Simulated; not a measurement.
**CH4FSi (SMILES C[SiH]F): methods side by side**

The species is CH4FSi (7 atoms), meant as a doublet with charge 0. As SMILES, `C[SiH]F`. The shape was relaxed beforehand at wB97X-V/def2-SVP.

```xyz
7

C    -0.6533    0.3916   -0.3022
Si    0.9278   -0.5987   -0.1079
F     0.6407   -1.8362    0.9242
H    -1.4565   -0.2072   -0.7601
H    -0.4730    1.2742   -0.9383
H    -1.0011    0.7394    0.6864
H     2.0157    0.2369    0.4980
```

Quantity: the dissociation energy of the F3–Si2 bond into doublet F and singlet CH4Si (shapes relaxed at wB97X-V/def2-SVP, no zero-point term), in eV. The values are calculated.

| level | kind | program | value (eV) | less CCSD(T)/def2-TZVP | CPU time (all runs) |
| --- | --- | --- | --- | --- | --- |
| UHF/def2-TZVP | Hartree–Fock | unnamed code | 4.63 | -0.83 | 1.5 s |
| UPBE/def2-TZVP | GGA | unnamed code | 5.81 | +0.35 | 3.9 s |
| U-r2SCAN/def2-TZVP | meta-GGA | unnamed code | 5.89 | +0.43 | 8.4 s |
| UB3LYP/def2-TZVP | global hybrid | unnamed code | 5.55 | +0.09 | 4.4 s |
| U-wB97M-V/def2-TZVP | range-separated hybrid | unnamed code | 5.50 | +0.04 | 17 s |
| UB2PLYP/def2-TZVP | double hybrid | unnamed code | 5.62 | +0.16 | 7 s |
| RPA@PBE/def2-TZVP | RPA | unnamed code | 4.99 | -0.47 | 6.3 s |
| UCCSD(T)/def2-TZVP | coupled cluster or CI | unnamed code | 5.46 | 0.00 | 45 s |

UCCSD(T)/def2-TZVP is the highest level here, not the true value. The values span 4.63 to 5.89 eV. Hartree–Fock misses the correlation of the electron pair that is broken and comes out low. A fragment with an even electron count was run as a singlet and may have a lower triplet. Measured bond enthalpies also hold zero-point and thermal terms, a few tenths of an eV less. CPU times are rough (shared hosts).

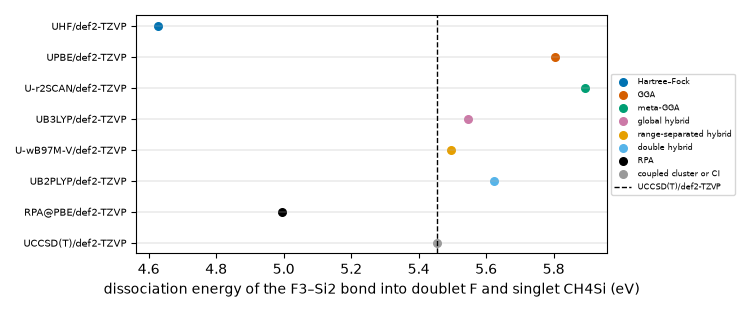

The values of the table, level by level.

Hardware used for the timed run behind this: one thread of Arm Neoverse V2. The machine was shared with other jobs. The program was a development build.
